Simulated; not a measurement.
# [Al(NMe2)H3]- (C2H9AlN−): inputs that go wrong

2 inputs were typed for [Al(NMe2)H3]- (C2H9AlN−). Each is run as it stands; the log then has to tell whether the result can be used.

Method: the settings change from run to run; program: unnamed code, Gaussian basis.

### 1 The relaxed structure

The geometry comes from an earlier relaxation with PBE-D4/def2-SVPD; it is a stationary point, not always the lowest conformer.

13 atoms, charge -1, spin multiplicity 1.

Atoms are counted from 1 here; the program's logs count them from 0.

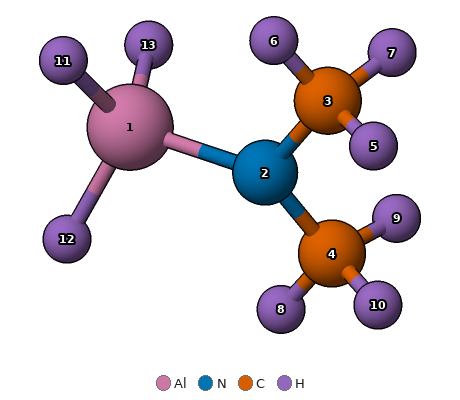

The geometry (aluminium pink, nitrogen blue, carbon orange, hydrogen purple); atoms are numbered from 1 in the order of the file.

Coordinates:

```
Al   -0.0186   -0.0362   -1.7719
N     0.1154    0.2113    0.1123
C     1.0724   -0.5171    0.8920
C    -1.0192    0.6161    0.8890
H     1.4502    0.0798    1.7684
H     1.9518   -0.7915    0.2733
H     0.6676   -1.4751    1.3360
H    -1.7277    1.2030    0.2685
H    -1.6022   -0.2457    1.3317
H    -0.7277    1.2589    1.7659
H     1.5269   -0.0986   -2.3498
H    -0.8844    1.2424   -2.3569
H    -0.8044   -1.4472   -2.1585
```

### 2 Try 1

Contents of in.yaml:

```yaml
crystal:
  periodic: [false, false, false]
  atoms:
    - {symbol: Al, position_ang: [-0.018581, -0.036231, -1.771916]}
    - {symbol: N, position_ang: [0.115360, 0.211281, 0.112274]}
    - {symbol: C, position_ang: [1.072355, -0.517088, 0.892006]}
    - {symbol: C, position_ang: [-1.019193, 0.616126, 0.889022]}
    - {symbol: H, position_ang: [1.450170, 0.079787, 1.768356]}
    - {symbol: H, position_ang: [1.951765, -0.791518, 0.273320]}
    - {symbol: H, position_ang: [0.667641, -1.475091, 1.336025]}
    - {symbol: H, position_ang: [-1.727678, 1.203033, 0.268470]}
    - {symbol: H, position_ang: [-1.602232, -0.245720, 1.331697]}
    - {symbol: H, position_ang: [-0.727659, 1.258873, 1.765873]}
    - {symbol: H, position_ang: [1.526887, -0.098635, -2.349767]}
    - {symbol: H, position_ang: [-0.884399, 1.242379, -2.356877]}
    - {symbol: H, position_ang: [-0.804436, -1.447186, -2.158504]}
basis:
  gaussian: {orbitals: pcseg-2}
total_charge: -1
magnetization: {spin_polarized: true, initial_magnetization: 3}
hamiltonian: {xc: {name: r2SCAN}, dispersion: d3bjatm}
output: {forces: true}
```

Command:

```sh
$ dft run in.yaml --threads 4 --pin off --events-out ev --progress --plain --max-ram 3916MiB
```

What it wrote:

```text
Error: a molecule whose nuclei and cores have a total charge of 41 cannot have a net charge of -1 together with 3 unpaired electrons
```

Wall time 0.05 s (4 threads of Arm Neoverse V2, shared host).

**Diagnosis.** Refused before any calculation. The number of unpaired electrons doesn't fit the electron count. Fix: make charge and initial_magnetization agree: an even electron count takes an even number of unpaired electrons.

### 3 Try 2

Contents of in.yaml:

```yaml
crystal:
  periodic: [true, true, true]
  atoms:
    - {symbol: Al, position_ang: [-0.018581, -0.036231, -1.771916]}
    - {symbol: N, position_ang: [0.115360, 0.211281, 0.112274]}
    - {symbol: C, position_ang: [1.072355, -0.517088, 0.892006]}
    - {symbol: C, position_ang: [-1.019193, 0.616126, 0.889022]}
    - {symbol: H, position_ang: [1.450170, 0.079787, 1.768356]}
    - {symbol: H, position_ang: [1.951765, -0.791518, 0.273320]}
    - {symbol: H, position_ang: [0.667641, -1.475091, 1.336025]}
    - {symbol: H, position_ang: [-1.727678, 1.203033, 0.268470]}
    - {symbol: H, position_ang: [-1.602232, -0.245720, 1.331697]}
    - {symbol: H, position_ang: [-0.727659, 1.258873, 1.765873]}
    - {symbol: H, position_ang: [1.526887, -0.098635, -2.349767]}
    - {symbol: H, position_ang: [-0.884399, 1.242379, -2.356877]}
    - {symbol: H, position_ang: [-0.804436, -1.447186, -2.158504]}
basis:
  gaussian: {orbitals: x2c-TZVPPall}
total_charge: -1
magnetization: {spin_polarized: true, initial_magnetization: 2}
hamiltonian: {xc: {name: r2SCAN}}
output: {forces: true}
```

Launched as before.

What it wrote:

```text
Error: YAML parse error: error: line 2 column 3: crystal: missing field `lattice` (a structure is typed as `lattice` and `atoms`, a molecule's as `atoms` in Å alone, or read from a run's directory, `checkpoint`)
 --> <input>:2:3
  |
1 | crystal:
2 |   periodic: [true, true, true]
  |   ^ crystal: missing field `lattice` (a structure is typed as `lattice` and `atoms`, a molecule's as `atoms` in Å alone, or read from a run's directory, `checkpoint`)
3 |   atoms:
4 |     - {symbol: Al, position_ang: [-0.018581, -0.036231, -1.771916]}
  |
```

Run time: 0.05 s. Hardware: 4 threads of Arm Neoverse V2, shared host.

Diagnosis: Refused before any calculation. The molecule is marked periodic without a cell. It also asks for charge -1 and multiplicity 3, another species or state than the molecule above. To mend it, set periodic to false, or give a lattice, and set charge and spin to those of the species named.

### 4 Summary

| try | level | ended | cause | time |
| --- | --- | --- | --- | --- |
| 1 | r2SCAN/pcseg-2 | refused | the number of unpaired electrons doesn't fit the electron count | 0.05 s |
| 2 | r2SCAN/x2c-TZVPPall | refused | the molecule is marked periodic without a cell | 0.05 s |

**Reading.** 2 refused. A refusal costs next to no computing time.
